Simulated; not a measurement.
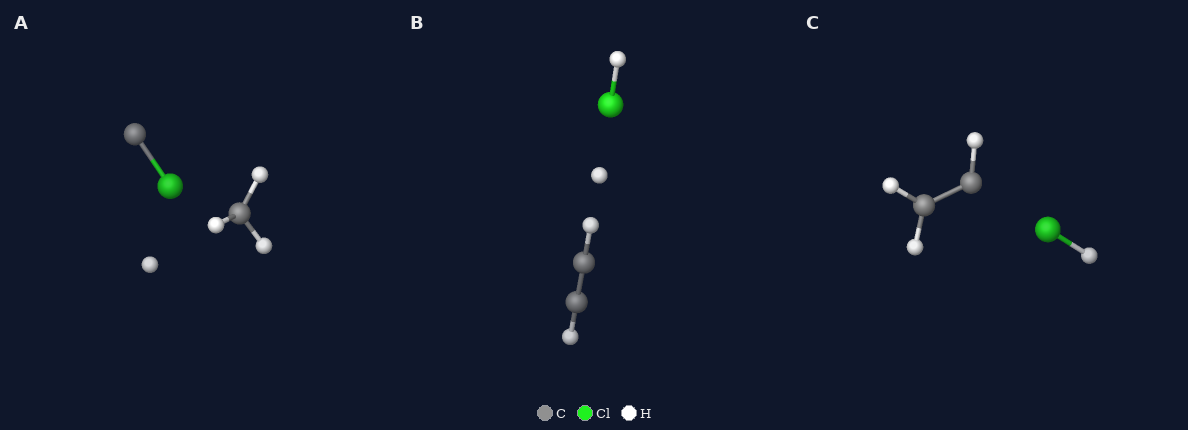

3 stationary structures of one formula. State: charge −1, singlet. Geometries: PBE-D4/def2-SVPD. Electronic energies: PBE-D4/def2-SVPD, without zero-point energy. No frequency run is at hand to confirm each as a minimum. Each is one conformer, not always the lowest.

Which is lowest in energy, and by how much?

Answer. C is lowest (Cs); B lies 1.510 eV above it (C∞v), A lies 5.576 eV above it (C1).

Time and hardware: 3 timed runs behind this (inputs of 7 atoms) needed 19 to 62 s of wall time each, on 2 threads of Arm Neoverse V2. The hosts were shared with other jobs. The program was a development build.
